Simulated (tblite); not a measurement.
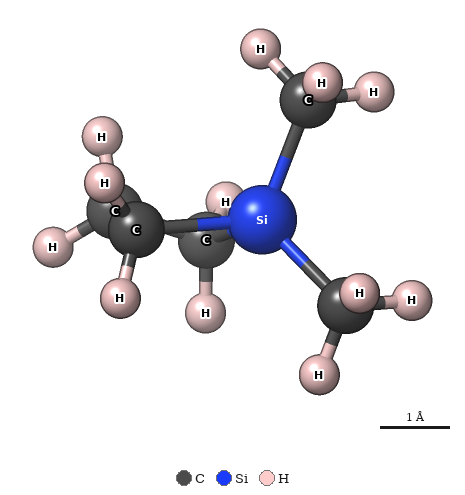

Fig. 1: The input geometry (ball-and-stick view, seen at a tilt). Bond lengths as drawn: C–C 1.55 to 1.58 Å, C–H 1.07 to 1.12 Å and C–Si 1.86 to 1.91 Å.

**C₅H₁₂Si (charge +1): geometry relaxation (part 1 of 2)**

- system: C₅H₁₂Si, charge +1, multiplicity 2
- method: GFN2-xTB geometry optimisation, gas phase (tblite 0.8.0)

**Input**
```
{"job": {"kind": "relax", "xc": "GFN2-xTB", "basis": "xTB"}, "charge": 1, "multiplicity": 2}
C     -1.332000    -1.122500    -1.424100
Si    -0.405100    -0.162100    -0.128700
C     -1.489100     0.218500     1.360200
C      0.702400     1.302500    -0.649600
C      1.784100     0.695400     0.327200
C      1.317700    -0.783100     0.401200
H     -2.196900    -0.514900    -1.802200
H     -0.694000    -1.357600    -2.271500
H     -1.744300    -2.063000    -1.011100
H     -2.371600     0.844900     1.053100
H     -1.913000    -0.698000     1.805800
H     -0.960600     0.768800     2.133000
H      0.997900     1.197900    -1.668400
H      0.423500     2.331400    -0.456000
H      2.819200     0.857000    -0.026200
H      1.710000     1.177700     1.328600
H      1.790500    -1.383900    -0.382900
H      1.501800    -1.297200     1.367700
```

The first line tells a small driver script what to run in tblite; the rest is the geometry in Å.

Run on 1 CPU thread, shared host.

Command:
```bash
OMP_NUM_THREADS=1 python <driver script> task.json out
```

**The program's output**
```
step      E/eV     max force
  0    -490.57533    1.883
  1    -490.73996    0.865
  2    -490.78645    0.534
  3    -490.80224    0.326
  4    -490.82576    0.590
  5    -490.85270    0.637
  6    -490.87118    0.667
  7    -490.89087    0.411
  8    -490.90615    0.376
  9    -490.92155    0.416
 10    -490.94240    0.407
 11    -490.96243    0.426
 12    -490.98593    0.391
 13    -491.00816    0.452
 14    -491.02903    0.368
 15    -491.04308    0.272
 16    -491.05101    0.231
 17    -491.05564    0.182
 18    -491.05931    0.160
 19    -491.06310    0.141
 20    -491.06676    0.158
 21    -491.06995    0.159
 22    -491.07271    0.159
 23    -491.07533    0.133
 24    -491.07789    0.145
 25    -491.08034    0.105
 26    -491.08273    0.122
 27    -491.08528    0.127
 28    -491.08803    0.170
 29    -491.09051    0.135
 30    -491.09233    0.090
 31    -491.09354    0.093
 32    -491.09444    0.116
 33    -491.09547    0.122
 34    -491.09673    0.084
 35    -491.09801    0.079
 36    -491.09943    0.093
 37    -491.10108    0.141
 38    -491.10306    0.132
 39    -491.10547    0.131
 40    -491.10789    0.135
 41    -491.11023    0.145
 42    -491.11228    0.157
 43    -491.11539    0.179
 44    -491.11891    0.187
 45    -491.12269    0.156
 46    -491.12579    0.116
 47    -491.12858    0.107
 48    -491.13095    0.113
 49    -491.13277    0.147
 50    -491.13420    0.109
 51    -491.13577    0.094
 52    -491.13820    0.071
 53    -491.13888    0.060
 54    -491.13976    0.056
 55    -491.14022    0.057
 56    -491.14090    0.050
 57    -491.14141    0.054
 58    -491.14184    0.047
 59    -491.14218    0.042
 60    -491.14252    0.041
 61    -491.14282    0.050
 62    -491.14303    0.030
 63    -491.14319    0.042
 64    -491.14338    0.038
 65    -491.14373    0.051
 66    -491.14413    0.060
 67    -491.14468    0.057
 68    -491.14508    0.041
 69    -491.14541    0.044
 70    -491.14571    0.042
 71    -491.14603    0.036
 72    -491.14639    0.032
 73    -491.14671    0.034
 74    -491.14693    0.029
 75    -491.14705    0.023
 76    -491.14715    0.023
 77    -491.14727    0.020
 78    -491.14736    0.015
 79    -491.14740    0.018
 80    -491.14743    0.017
 81    -491.14746    0.015
 82    -491.14752    0.017
 83    -491.14759    0.023
 84    -491.14767    0.022
 85    -491.14775    0.024
 86    -491.14786    0.027
 87    -491.14800    0.029
 88    -491.14812    0.025
 89    -491.14820    0.016
 90    -491.14824    0.014
 91    -491.14827    0.016
 92    -491.14832    0.015
 93    -491.14835    0.012
 94    -491.14837    0.009
```

**Trajectory as extended XYZ (Å, eV, eV/Å), 27 of the 95 frames kept, from step=0 to step=94**
```
18
Properties=species:S:1:pos:R:3:forces:R:3 step=0 energy=-490.57533
C    -1.3320   -1.1225   -1.4241   -1.0160  -0.3250  -0.9330
Si   -0.4051   -0.1621   -0.1287   -0.8870  -0.0320   0.3160
C    -1.4891    0.2185    1.3602   -1.1580   0.5000   0.5140
C     0.7024    1.3025   -0.6496    1.0290   0.1800   1.0080
C     1.7841    0.6954    0.3272   -1.1720   0.2350   0.3950
C     1.3177   -0.7831    0.4012    1.7730  -0.1020   0.6260
H    -2.1969   -0.5149   -1.8022    0.8080  -0.5250   0.3340
H    -0.6940   -1.3576   -2.2715   -0.1610  -0.1430  -0.1060
H    -1.7443   -2.0630   -1.0111    0.3190   0.5340  -0.2190
H    -2.3716    0.8449    1.0531    0.8820  -0.5190   0.1800
H    -1.9130   -0.6980    1.8058    0.3650   0.3640  -0.2350
H    -0.9606    0.7688    2.1330   -0.0690  -0.0350   0.0910
H     0.9979    1.1979   -1.6684    0.1580   0.0270  -0.7050
H     0.4235    2.3314   -0.4560    0.0560  -0.0130   0.0570
H     2.8192    0.8570   -0.0262   -0.5090  -0.3360  -0.1810
H     1.7100    1.1777    1.3286    0.0440  -0.3020  -0.6530
H     1.7905   -1.3839   -0.3829   -0.2410   0.0400   0.1270
H     1.5018   -1.2972    1.3677   -0.2230   0.4510  -0.6140
18
Properties=species:S:1:pos:R:3:forces:R:3 step=4 energy=-490.82576
C    -1.3412   -1.1373   -1.4594    0.1020   0.0100   0.0250
Si   -0.4477   -0.1551   -0.1172    0.0480   0.4010  -0.2720
C    -1.5109    0.2357    1.3916    0.0630  -0.0060  -0.0080
C     0.7315    1.3004   -0.6314   -0.5390  -0.2290  -0.0690
C     1.7507    0.6942    0.3404   -0.0310  -0.0350   0.0770
C     1.3908   -0.7636    0.4142   -0.0800  -0.1840   0.0690
H    -2.1768   -0.5320   -1.8008    0.0410  -0.0510  -0.0820
H    -0.7046   -1.3770   -2.2991   -0.0140  -0.1060  -0.1820
H    -1.7338   -2.0498   -1.0253   -0.0070  -0.1150  -0.0830
H    -2.3511    0.8391    1.0584    0.0010   0.0420   0.0890
H    -1.8992   -0.6877    1.8054   -0.0420  -0.0330   0.1560
H    -0.9682    0.7742    2.1554   -0.0320   0.0800   0.2050
H     1.0076    1.2055   -1.6795    0.1190   0.0790   0.0430
H     0.4416    2.3296   -0.4452    0.1970  -0.0160   0.0720
H     2.7625    0.8249   -0.0412    0.1820  -0.0400  -0.2260
H     1.7056    1.1705    1.3139   -0.0480   0.0590   0.1340
H     1.7827   -1.3853   -0.3841   -0.0140   0.0590  -0.0470
H     1.5012   -1.2747    1.3604    0.0540   0.0840   0.1000
18
Properties=species:S:1:pos:R:3:forces:R:3 step=7 energy=-490.89087
C    -1.3217   -1.1461   -1.4746   -0.1510  -0.1120  -0.0820
Si   -0.4844   -0.1103   -0.1413   -0.3750   0.0780  -0.1480
C    -1.5029    0.2414    1.4110   -0.0700  -0.0300   0.0110
C     0.6939    1.2779   -0.6368    0.2100   0.0390   0.0770
C     1.7449    0.6887    0.3496    0.1720  -0.0580  -0.1080
C     1.4197   -0.7616    0.4225   -0.1000   0.0990   0.0740
H    -2.1668   -0.5461   -1.8162    0.0850  -0.1180  -0.0860
H    -0.7143   -1.4037   -2.3409   -0.0050   0.0450   0.1310
H    -1.7289   -2.0591   -1.0455    0.0520  -0.0450  -0.0820
H    -2.3474    0.8472    1.0733    0.0600  -0.0630   0.2140
H    -1.8964   -0.6854    1.8266   -0.0050   0.1090   0.0760
H    -0.9793    0.7870    2.1956   -0.0510  -0.0780  -0.0960
H     1.0271    1.2203   -1.6720    0.0380   0.0160   0.0360
H     0.4779    2.3217   -0.4274   -0.0370  -0.0420   0.0450
H     2.7379    0.7988   -0.0768    0.2990   0.1950  -0.0500
H     1.6961    1.1746    1.3239    0.0570  -0.0340  -0.1020
H     1.7771   -1.3800   -0.3922   -0.0740   0.0620   0.0010
H     1.5083   -1.2538    1.3774   -0.1050  -0.0630   0.0870
18
Properties=species:S:1:pos:R:3:forces:R:3 step=11 energy=-490.96243
C    -1.3398   -1.1682   -1.4869    0.0200   0.0960   0.0120
Si   -0.5682   -0.0610   -0.1863    0.2930  -0.0380   0.1750
C    -1.5103    0.2327    1.4149   -0.1130   0.0630   0.0370
C     0.7165    1.2650   -0.6253    0.0370  -0.0490  -0.0380
C     1.7992    0.6843    0.3324    0.0660   0.1420   0.0310
C     1.4166   -0.7463    0.4373    0.2820   0.1030  -0.1030
H    -2.1672   -0.5773   -1.8579   -0.3270  -0.1300  -0.2400
H    -0.7068   -1.4055   -2.3325    0.1510  -0.0420  -0.0610
H    -1.7239   -2.0909   -1.0694   -0.0780  -0.0950  -0.0020
H    -2.3550    0.8468    1.1319   -0.3390   0.1370   0.0840
H    -1.9037   -0.6728    1.8599   -0.0310  -0.1700   0.0190
H    -0.9833    0.7764    2.1903    0.2260   0.0260   0.0130
H     1.0464    1.2296   -1.6612    0.0340  -0.0380  -0.0430
H     0.4842    2.3071   -0.4053    0.0210  -0.1060   0.0980
H     2.7996    0.8365   -0.0926   -0.1240  -0.0680   0.1600
H     1.7162    1.1691    1.3009    0.2330   0.0930   0.0440
H     1.7462   -1.3599   -0.3890   -0.1370  -0.0970  -0.0270
H     1.4741   -1.2539    1.3953   -0.2150   0.1730  -0.1590
18
Properties=species:S:1:pos:R:3:forces:R:3 step=14 energy=-491.02903
C    -1.3605   -1.1722   -1.4975   -0.0280   0.0710  -0.0540
Si   -0.5909   -0.0466   -0.1879    0.0180  -0.1340   0.0000
C    -1.5393    0.2366    1.4233   -0.0720   0.0870  -0.0070
C     0.7520    1.2546   -0.6195   -0.3000  -0.0900  -0.0230
C     1.8473    0.7003    0.3246   -0.0920   0.0650   0.1070
C     1.4488   -0.7178    0.4314   -0.2120  -0.1500  -0.0930
H    -2.2101   -0.6240   -1.9179    0.0920  -0.2650   0.0040
H    -0.6811   -1.4051   -2.3198   -0.0720   0.0190   0.0860
H    -1.7289   -2.1172   -1.0864    0.0480   0.2390  -0.0750
H    -2.4050    0.8596    1.1890    0.0090  -0.0700   0.1330
H    -1.9110   -0.6823    1.8788    0.0440   0.0690  -0.0960
H    -0.9539    0.7661    2.1746   -0.0110  -0.0220  -0.0240
H     1.0619    1.2274   -1.6622    0.0460  -0.0320   0.0000
H     0.4833    2.2832   -0.3780    0.0710  -0.0440   0.0340
H     2.8391    0.8617   -0.0759    0.2720  -0.0470  -0.1210
H     1.7700    1.1797    1.2890    0.1430   0.2030   0.2720
H     1.7051   -1.3614   -0.3913    0.0850  -0.0750  -0.1530
H     1.4138   -1.2311    1.3817   -0.0410   0.1760   0.0090
18
Properties=species:S:1:pos:R:3:forces:R:3 step=18 energy=-491.05931
C    -1.3652   -1.1667   -1.5054    0.0420  -0.0120  -0.0050
Si   -0.6041   -0.0559   -0.1855    0.0380   0.0270   0.0130
C    -1.5513    0.2443    1.4236    0.0440  -0.0130  -0.0080
C     0.7487    1.2418   -0.6139    0.0990   0.0250   0.0700
C     1.8656    0.7097    0.3304    0.0320  -0.0340  -0.0300
C     1.4339   -0.7111    0.4149   -0.0900   0.0850  -0.0230
H    -2.2235   -0.6693   -1.9472   -0.0450   0.0420  -0.0510
H    -0.6750   -1.4032   -2.3102    0.0570  -0.0020  -0.0700
H    -1.7267   -2.1061   -1.0973    0.0050  -0.0570   0.0730
H    -2.4274    0.8593    1.2294   -0.0170   0.0240   0.0150
H    -1.9090   -0.6785    1.8750    0.0060  -0.0350  -0.0140
H    -0.9453    0.7602    2.1661   -0.0120   0.0260   0.0250
H     1.0703    1.2201   -1.6563   -0.0390  -0.0630   0.0870
H     0.4877    2.2685   -0.3628   -0.0440  -0.0080   0.0100
H     2.8679    0.8620   -0.0792   -0.1320  -0.0880  -0.0200
H     1.8121    1.2014    1.3035    0.0580  -0.0640  -0.0980
H     1.7004   -1.3647   -0.4058    0.0530   0.1020   0.0590
H     1.3815   -1.2001    1.3769   -0.0540   0.0450  -0.0340
18
Properties=species:S:1:pos:R:3:forces:R:3 step=22 energy=-491.07271
C    -1.3627   -1.1664   -1.5147   -0.0040  -0.0130  -0.0020
Si   -0.6049   -0.0617   -0.1826    0.0010  -0.0410   0.0120
C    -1.5528    0.2480    1.4228   -0.0330  -0.0020   0.0380
C     0.7608    1.2405   -0.5932   -0.0780   0.0410  -0.0460
C     1.8799    0.7105    0.3288    0.0070   0.0600  -0.0180
C     1.3929   -0.6918    0.3995    0.0080   0.0070   0.0280
H    -2.2309   -0.6917   -1.9715    0.0800   0.0380   0.0410
H    -0.6620   -1.4008   -2.3157   -0.0260  -0.0190   0.0240
H    -1.7185   -2.1038   -1.0882    0.0610  -0.0010  -0.0300
H    -2.4381    0.8603    1.2578    0.0270   0.0010  -0.0650
H    -1.9037   -0.6820    1.8658    0.0130  -0.0240   0.0230
H    -0.9451    0.7618    2.1662    0.0090  -0.0060   0.0220
H     1.0670    1.1979   -1.6345    0.0090  -0.0070  -0.0620
H     0.4776    2.2606   -0.3492   -0.0420   0.0470   0.0520
H     2.8696    0.8381   -0.0956    0.1130  -0.0550  -0.0970
H     1.8546    1.2024    1.2968    0.0170   0.0020   0.0650
H     1.7137   -1.3415   -0.4029   -0.0310   0.0030   0.0100
H     1.3431   -1.1690    1.3664   -0.1310  -0.0330   0.0040
18
Properties=species:S:1:pos:R:3:forces:R:3 step=25 energy=-491.08034
C    -1.3590   -1.1682   -1.5181    0.0780   0.0230   0.0610
Si   -0.5999   -0.0706   -0.1771   -0.0710  -0.0420   0.0600
C    -1.5559    0.2481    1.4274    0.0530  -0.0320  -0.0330
C     0.7599    1.2483   -0.5872    0.0730  -0.0160   0.0130
C     1.8903    0.7187    0.3232    0.0460  -0.0210   0.0020
C     1.3690   -0.6765    0.3946   -0.0040   0.0210  -0.0290
H    -2.2241   -0.6925   -1.9780    0.0510   0.0100   0.0620
H    -0.6562   -1.4026   -2.3173   -0.0180  -0.0170   0.0240
H    -1.7046   -2.1065   -1.0848    0.0110   0.0130  -0.0720
H    -2.4402    0.8621    1.2598    0.0420  -0.0460  -0.0360
H    -1.8992   -0.6897    1.8648   -0.0060   0.0710   0.0260
H    -0.9438    0.7623    2.1703   -0.0470  -0.0450  -0.0160
H     1.0633    1.1837   -1.6294   -0.0430   0.0940  -0.0170
H     0.4623    2.2636   -0.3343   -0.0100  -0.0210  -0.0140
H     2.8811    0.8134   -0.1192   -0.0660   0.0070   0.0180
H     1.8822    1.2004    1.2981    0.0470   0.0530  -0.0400
H     1.7171   -1.3251   -0.3961   -0.0530  -0.0700  -0.0190
H     1.2984   -1.1573    1.3594   -0.0830   0.0190   0.0100
18
Properties=species:S:1:pos:R:3:forces:R:3 step=29 energy=-491.09051
C    -1.3422   -1.1652   -1.5074   -0.0170  -0.0510  -0.0520
Si   -0.5872   -0.0910   -0.1586    0.1140   0.0330  -0.0650
C    -1.5519    0.2415    1.4246   -0.0270   0.0050   0.0340
C     0.7710    1.2550   -0.5797   -0.0340  -0.0280   0.0070
C     1.9026    0.7230    0.3173   -0.0240  -0.0220  -0.0240
C     1.3407   -0.6643    0.3842   -0.0450  -0.0370  -0.0110
H    -2.2041   -0.6820   -1.9609   -0.0160   0.0290   0.0240
H    -0.6500   -1.4044   -2.3104    0.0850   0.0240  -0.0460
H    -1.6906   -2.1083   -1.0938   -0.0450  -0.0450   0.0160
H    -2.4321    0.8529    1.2426   -0.0340   0.0110  -0.0190
H    -1.8998   -0.6870    1.8702   -0.0570  -0.0420   0.0400
H    -0.9490    0.7544    2.1706    0.0230   0.0500   0.0540
H     1.0456    1.1931   -1.6305   -0.0070   0.0510   0.0350
H     0.4408    2.2604   -0.3252    0.0180  -0.0610   0.0390
H     2.8857    0.7935   -0.1362    0.0450   0.0110  -0.0090
H     1.9183    1.2108    1.2894    0.0160   0.0110  -0.0490
H     1.7060   -1.3274   -0.3899   -0.0420  -0.0160   0.0300
H     1.2369   -1.1432    1.3496    0.0480   0.0760  -0.0030
18
Properties=species:S:1:pos:R:3:forces:R:3 step=33 energy=-491.09547
C    -1.3356   -1.1731   -1.5125    0.0180   0.0220   0.0210
Si   -0.5836   -0.0917   -0.1610   -0.0690  -0.0770   0.0640
C    -1.5525    0.2395    1.4307    0.0090  -0.0040  -0.0230
C     0.7698    1.2520   -0.5787    0.0240   0.0340  -0.0100
C     1.9066    0.7195    0.3099    0.0230   0.0000  -0.0370
C     1.3335   -0.6632    0.3829    0.0110   0.0210   0.0070
H    -2.1972   -0.6774   -1.9542    0.0020  -0.0140  -0.0270
H    -0.6383   -1.4041   -2.3172   -0.0110   0.0220   0.0160
H    -1.6916   -2.1167   -1.1016    0.0120   0.0160  -0.0200
H    -2.4323    0.8507    1.2375    0.0050  -0.0040   0.0100
H    -1.9083   -0.6869    1.8817    0.0050   0.0330  -0.0260
H    -0.9519    0.7578    2.1798   -0.0340  -0.0070  -0.0370
H     1.0427    1.2105   -1.6293   -0.0060   0.0110  -0.0220
H     0.4410    2.2516   -0.3106   -0.0170   0.0240   0.0580
H     2.8908    0.7887   -0.1463   -0.0270  -0.0230  -0.0150
H     1.9309    1.2161    1.2776    0.0060  -0.0300  -0.0310
H     1.6907   -1.3354   -0.3854   -0.0040  -0.0320   0.0160
H     1.2260   -1.1263    1.3529    0.0530   0.0090   0.0550
18
Properties=species:S:1:pos:R:3:forces:R:3 step=36 energy=-491.09943
C    -1.3283   -1.1768   -1.5161   -0.0020   0.0530   0.0450
Si   -0.5836   -0.1114   -0.1503    0.0540   0.0600  -0.0010
C    -1.5550    0.2384    1.4330   -0.0200   0.0040  -0.0310
C     0.7694    1.2562   -0.5780    0.0520   0.0050   0.0360
C     1.9125    0.7177    0.2946    0.0020  -0.0070   0.0070
C     1.3212   -0.6602    0.3821    0.0270  -0.0020   0.0160
H    -2.1892   -0.6756   -1.9521   -0.0040  -0.0140  -0.0580
H    -0.6258   -1.3966   -2.3199   -0.0410  -0.0020   0.0300
H    -1.6895   -2.1202   -1.1104    0.0300  -0.0140  -0.0510
H    -2.4328    0.8481    1.2328   -0.0320   0.0260  -0.0060
H    -1.9164   -0.6836    1.8853    0.0000  -0.0050   0.0130
H    -0.9599    0.7620    2.1816   -0.0060  -0.0100  -0.0230
H     1.0366    1.2268   -1.6318   -0.0840   0.0120   0.0380
H     0.4340    2.2481   -0.2815   -0.0230  -0.0670  -0.0130
H     2.8960    0.7748   -0.1633   -0.0400  -0.0280  -0.0520
H     1.9490    1.2151    1.2609    0.0170  -0.0170  -0.0070
H     1.6772   -1.3480   -0.3753    0.0030   0.0030   0.0560
H     1.2252   -1.1032    1.3649    0.0660   0.0020   0.0020
18
Properties=species:S:1:pos:R:3:forces:R:3 step=40 energy=-491.10789
C    -1.3174   -1.1709   -1.5186   -0.0370  -0.0290  -0.0710
Si   -0.5761   -0.1368   -0.1286   -0.0470   0.0320  -0.0420
C    -1.5705    0.2408    1.4312   -0.0410   0.0220   0.0270
C     0.7799    1.2642   -0.5631   -0.1000  -0.0490   0.0130
C     1.9301    0.7114    0.2643    0.0210  -0.0140   0.0420
C     1.3000   -0.6527    0.3889    0.0490  -0.0530   0.0570
H    -2.1758   -0.6817   -1.9731   -0.0100   0.0470   0.0300
H    -0.6095   -1.3794   -2.3188    0.0530   0.0080  -0.0090
H    -1.6734   -2.1290   -1.1432    0.0180   0.0170   0.0200
H    -2.4470    0.8520    1.2276   -0.0180  -0.0060  -0.0460
H    -1.9321   -0.6769    1.8928   -0.0120   0.0080  -0.0010
H    -0.9794    0.7700    2.1782    0.0170   0.0040   0.0100
H     0.9985    1.2604   -1.6254   -0.0710   0.0090  -0.0160
H     0.4109    2.2238   -0.2168   -0.0290   0.0230  -0.0350
H     2.8974    0.7313   -0.2234    0.0390   0.0040  -0.0490
H     2.0000    1.2072    1.2264    0.1140   0.0520   0.0500
H     1.6556   -1.3726   -0.3370    0.0430  -0.0180   0.0040
H     1.2496   -1.0495    1.3949    0.0110  -0.0570   0.0160
18
Properties=species:S:1:pos:R:3:forces:R:3 step=43 energy=-491.11539
C    -1.3097   -1.1707   -1.5281    0.0630   0.0280   0.0150
Si   -0.5787   -0.1397   -0.1231   -0.0920  -0.0770   0.0390
C    -1.5841    0.2442    1.4353    0.0490  -0.0160  -0.0510
C     0.7687    1.2596   -0.5523   -0.0110   0.0150   0.0170
C     1.9440    0.7036    0.2499   -0.0430   0.0030  -0.0420
C     1.3026   -0.6547    0.4067    0.0970   0.0130   0.0120
H    -2.1635   -0.6717   -1.9796   -0.0270   0.0020   0.0120
H    -0.5940   -1.3715   -2.3234    0.0520   0.0450  -0.0250
H    -1.6578   -2.1370   -1.1682   -0.0360   0.0310   0.0450
H    -2.4566    0.8547    1.2098    0.0030  -0.0280   0.0200
H    -1.9459   -0.6703    1.9048   -0.0290   0.0380  -0.0380
H    -0.9930    0.7760    2.1827   -0.0330   0.0100  -0.0370
H     0.9576    1.2914   -1.6221   -0.0140  -0.0390   0.0670
H     0.3935    2.2086   -0.1809    0.0220   0.0120  -0.0100
H     2.8966    0.7011   -0.2772   -0.1100   0.0420   0.0620
H     2.0496    1.2098    1.2091    0.1140  -0.0200  -0.1360
H     1.6443   -1.3933   -0.3081    0.0350   0.0110   0.0150
H     1.2671   -1.0285    1.4211   -0.0400  -0.0710   0.0360
```

Cost: the GFN2-xTB geometry optimisation behind this (18 atoms in its input) took 0.67 s (wall time) on one thread of Arm Neoverse V1. The machine was shared with other jobs.
